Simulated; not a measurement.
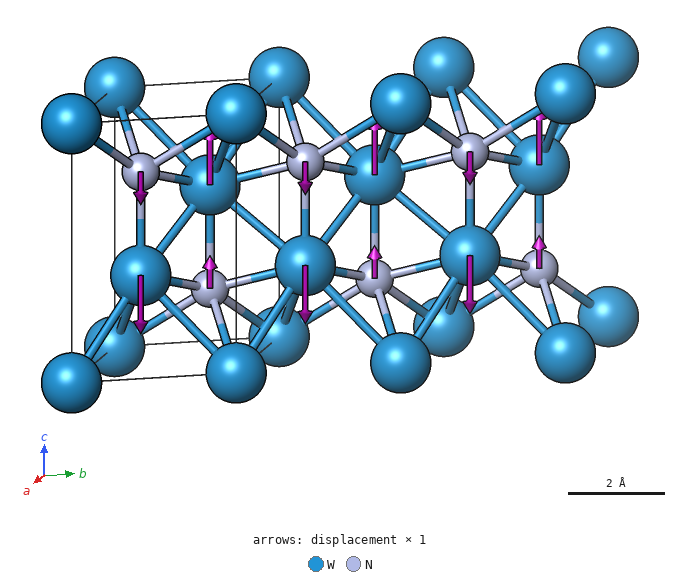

A relaxation of crystalline W$_{3}$N$_{2}$ (built on the A-type sesquioxide_164 type) (coarse preliminary run). The starting structure is drawn; purple arrows show the displacements (the part carried along by the change of the cell is left out), at their true length.

A ball-and-stick model of the cell of the calculation, repeated 1 × 3 × 1 with one cell outlined, seen slightly off an axis.

Case: A-type sesquioxide type (P-3m1, No. 164).

Computed with DFT PBE, scalar-relativistic, plane waves, PAW. (plane-wave cutoff 420 eV; k-point mesh 6 × 6 × 4; occupations gaussian; smearing width 0.1 eV; no spin polarisation; cell and atoms relaxed; force threshold 0.04 eV/Å; at most 70 steps)

Which element moves most?

Tungsten: up to 1.27 Å, against 0.73 Å for nitrogen.

What happened in the run?

The largest moves relative to the cell, 1.27 Å, are those of W atoms. Largest moves by element: W 1.27 Å, N 0.73 Å. The volume changes by +29.2 %, with a = b 3.559 → 3.033 Å (−14.8 %), c 5.538 → 9.852 Å (+77.9 %). Near-neighbour distances that change, for instance: W–W 2.608 → 5.677 Å, N–W 2.215 → 4.484 Å, N–W 2.463 → 3.597 Å, W–W 3.559 → 3.033 Å. Near contacts open: N–W (2.22 → 4.48 Å), W–W (2.61 → 5.68 Å). Among the angles between lasting bonds that change: W–W–N 57.1° → 95.2°, W–W–N 119.8° → 155.8°, W–W–W 102.5° → 115.2°. The space group stays P-3m1 (No. 164). Over 27 accepted moves (32 points after the start) the energy falls by 821 meV per atom. Largest force component: 3.2 eV/Å at the start, 0.0046 eV/Å at the end. Pressure: 1.62 GPa at the start and 0.07 GPa at the end. The line search rejected the trial step at point 9 of the run, counted from 0. The SCF was repeated 4 times at an unchanged geometry on a basis and grid sized afresh for the cell, which shifted the energy by 64.5 meV per atom at most. The run took 3.1 min on 1 thread of Arm Neoverse N1, with other jobs on the host, peak memory 0.37 GiB.
